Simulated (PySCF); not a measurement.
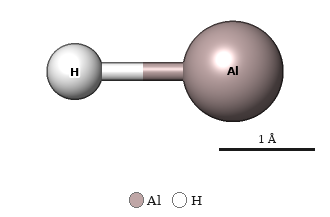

The structure as given in the input (ball-and-stick view, seen on its broad side). Sticks mark near contacts. Bond lengths as drawn: Al–H 1.66 Å.

# Property calculation, with input and output: AlH

System: AlH, SMILES [AlH].
Method: PBE0/6-31G*, RKS (PySCF 2.14.0).

The run did not end well. The geometry comes from this level: PBE0-D4/def2-TZVP.

**What the program printed**
```
SCF not converged.
SCF energy = -242.837986144015
total energy: -242.83798614 hartree
**** MO energy ****
MO #1   energy= -56.1703775435209  occ= 2
MO #2   energy= -4.19292341874934  occ= 2
MO #3   energy= -2.72339492954415  occ= 2
MO #4   energy= -2.72339492954414  occ= 2
MO #5   energy= -2.71582248946756  occ= 2
MO #6   energy= -0.37599042348032  occ= 2
MO #7   energy= -0.212160869666821 occ= 2
MO #8   energy= -0.0654253603961825 occ= 0
MO #9   energy= -0.0654253603961809 occ= 0
MO #10  energy= 0.0781048902494466 occ= 0
MO #11  energy= 0.130689363016447  occ= 0
MO #12  energy= 0.203268639354845  occ= 0
MO #13  energy= 0.203268639354848  occ= 0
MO #14  energy= 0.210867438972308  occ= 0
MO #15  energy= 0.477921192121282  occ= 0
MO #16  energy= 0.477921192121283  occ= 0
MO #17  energy= 0.477947113570679  occ= 0
MO #18  energy= 0.477947123930692  occ= 0
MO #19  energy= 0.603356471599134  occ= 0
MO #20  energy= 1.03216795279487   occ= 0
 ** Mulliken atomic charges  **
charge of    0Al =      0.16658
charge of    1H =     -0.16658
Dipole moment(X, Y, Z, Debye):  0.00000,  0.00000,  0.31178
Traceless quadrupole moment (Debye*A):

IAO charges [ 0.2241 -0.2241]
```

This output came from the following input.

**The input (calc.py)**
```python
import numpy
from pyscf import gto, scf, dft, lo

mol = gto.M(
    atom='geometry.xyz',
    basis='6-31g*',
    verbose=3,
    charge=0,
    max_memory=40,
)

myscf = dft.RKS(mol, xc='pbe0')
myscf.grids.level = 4
myscf.direct_scf_tol = 1e-05
myscf.conv_tol = 1e-08
myscf.max_cycle = 60
myscf.kernel()

e_final = myscf.e_tot
print(f'total energy: {e_final:.8f} hartree')
myscf.analyze()
quad = myscf.quad_moment()
occ = myscf.mo_coeff[:, myscf.mo_occ > 0]
iaos = lo.vec_lowdin(lo.iao.iao(mol, occ), myscf.get_ovlp())
c = iaos.T @ myscf.get_ovlp() @ occ
pop_iao, q_iao = scf.hf.mulliken_pop(lo.iao.reference_mol(mol), (c * myscf.mo_occ[myscf.mo_occ > 0]) @ c.T, numpy.eye(c.shape[0]), verbose=0)
print('IAO charges', numpy.round(q_iao, 4))
```

**File geometry.xyz**
```
2

Al     0.000000     0.000000    -0.025640
H      0.000000     0.000000     1.639110
```

Command:
```bash
OMP_NUM_THREADS=1 python calc.py
```

**Outcome**

```tsv
quantity	value
outcome	not converged
total energy	−242.837986 hartree
basis functions	20
HOMO	−5.77 eV
LUMO	−1.78 eV
dipole moment	0.31 D
hardware	1 thread of Intel Xeon (Granite Rapids), 96 GiB of memory available, shared host
wall time	4.5 s
peak memory	0.12 GiB
```

**What went wrong**

The run did not converge. Its last values are not results.
